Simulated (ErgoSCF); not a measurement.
# CS (SMILES [C-]#[S+]): levels of theory compared

We compute a comparison of 6 runs (HF/STO-3G, HF/3-21G, HF/def2-SVP, B3LYP/6-31G*, B3LYP/pcseg-1, PBE0/def2-SVP) of CS. 

Program for the calculation: ErgoSCF 3.8.

5 further runs of the same task are left out: 4 that didn't finish, 1 set aside as unsound or not needed.

## (1) The system as given

CS: 2 atoms, total charge 0, spin state singlet. As SMILES, `[C-]#[S+]`. The bond length is the measured one.

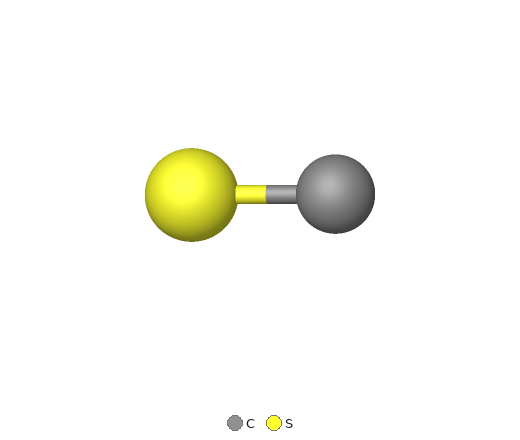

The structure, seen from a chosen angle (carbon grey, sulfur yellow).

## (2) A single-point energy at HF/STO-3G (run 1)

job.ego

```
set_nthreads("env")
molecule_inline
C    0.00000000   0.00000000   0.00000000
S    0.00000000   0.00000000   2.90061811
EOF
basis = "STO-3G"
scf.max_number_of_iterations = 120
scf.output_mulliken_pop = 1
spin_polarization = 0
scf.use_diagonalization = 1
tmpdir = "."
run "HF"
```

The basis set STO-3G is read from a file made from the Basis Set Exchange's data (not shown).

Command:

```
$ ergo job.ego
```

The log of the run:

```text
[...]
INSC SCF_general constructor, number of basis functions: 14
[...]
INSC Energy   1 =       -392.15437673007
[...]
INDE E_LUMO =          0.25129743984
[...]
INSC Energy  15 =       -430.47130379978  ( diff     -0.000000000001023 )
[...]
RESC CONVERGED after  15 iterations.
RESC FINAL ENERGY:       -430.47130379978
[...]
INSC SCF: dipole_moment_x [atomic units] =      -0.00000000
INSC SCF: dipole_moment_y [atomic units] =      -0.00000000
INSC SCF: dipole_moment_z [atomic units] =       0.36704057
[...]
```

It took 0.78 s on 1 thread of Arm Neoverse V1, shared host; peak memory 0.26 GiB.

## (3) The energy at HF/3-21G (run 2)

geom.xyz

```xyz
2
CS
C      0.000000     0.000000     0.000000
S      0.000000     0.000000     1.534941
```

ergo.in

```
set_nthreads(1)
molecule "geom.xyz"
charge = 0
scf.use_diagonalization = 1
scf.max_number_of_iterations = 120
scf.output_mulliken_pop = 1
basis = "3-21G"
tmpdir = "."
run "HF"
```

The basis set 3-21G is read from a file made from the Basis Set Exchange's data (not shown).

Command:

```
$ ergo < ergo.in
```

The log of the run:

```text
[...]
INSC SCF_general constructor, number of basis functions: 22
[...]
INSC Energy   1 =       -295.20347481728
[...]
INDE E_LUMO =          0.06818410284
[...]
INSC Energy  18 =       -433.12208619613  ( diff     -0.000000000008754 )
[...]
RESC CONVERGED after  18 iterations.
RESC FINAL ENERGY:       -433.12208619613
[...]
INSC SCF: dipole_moment_x [atomic units] =      -0.00000000
INSC SCF: dipole_moment_y [atomic units] =      -0.00000000
INSC SCF: dipole_moment_z [atomic units] =       0.38896166
[...]
```

It took 0.86 s on 1 thread of Arm Neoverse V1, shared host; peak memory 0.26 GiB.

Runs 3 to 5 aren't shown in full; the table further down has their settings and results.

## (4) The energy at PBE0/def2-SVP (run 6)

run.inp

```
# CS
set_nthreads(1)
molecule_inline Angstrom
C      0.000000     0.000000     0.000000
S      0.000000     0.000000     1.534941
EOF
scf.use_diagonalization = 1
scf.max_number_of_iterations = 120
scf.output_mulliken_pop = 1
basis = "def2-SVP"
XC.radint = 1e-11
XC.angint = 41
XC.sparse_mode = 0
tmpdir = "."
run "PBE0"
```

The basis set def2-SVP is read from a file made from the Basis Set Exchange's data (not shown).

Command:

```
$ ergo run.inp
```

The log of the run:

```text
[...]
INDF Weighted mixed functional:
[...]
INSC Energy   1 =       -232.30673329540
[...]
INDE E_LUMO =         -0.07959925741
[...]
INSC Energy  31 =       -435.86503338184  ( diff     -0.000000000002331 )
[...]
RESC CONVERGED after  31 iterations.
RESC FINAL ENERGY:       -435.86503338184
[...]
INSC SCF: dipole_moment_x [atomic units] =       0.00000000
INSC SCF: dipole_moment_y [atomic units] =      -0.00000000
INSC SCF: dipole_moment_z [atomic units] =       0.70826338
[...]
```

Wall time 5.4 s (1 thread of Arm Neoverse V1, shared host); peak memory 0.26 GiB.

## (5) The series

| run | level | integration grid | radint | energy (Eh) | dipole moment (D) | wall time |
| --- | --- | --- | --- | --- | --- | --- |
| 1 | HF/STO-3G | – | – | -430.471304 | 0.93 | 0.78 s |
| 2 | HF/3-21G | – | – | -433.122086 | 0.99 | 0.86 s |
| 3 | HF/def2-SVP | – | – | -435.163932 | 1.49 | 2.1 s |
| 4 | B3LYP/6-31G* (spherical functions) | Turbo | 1e-11 | -436.204867 | 1.57 | 4.8 s |
| 5 | B3LYP/pcseg-1 | Turbo | 1e-11 | -436.207857 | 1.84 | 6.6 s |
| 6 | PBE0/def2-SVP | Turbo | 1e-11 | -435.865033 | 1.80 | 5.4 s |

## (6) Results

| quantity | value |
| --- | --- |
| run 6: total energy | -435.86503 Eh |
| run 6: dipole moment | 1.80 D |

What this shows: The dipole moment (its size) runs from 0.93 D (HF/STO-3G) to 1.84 D (B3LYP/pcseg-1). The two ends differ in method and basis. Totals of different functionals can't be ranked against each other. In run 1 the basis is minimal, so the values are rough. All runs together took 21 s, the longest 6.6 s.
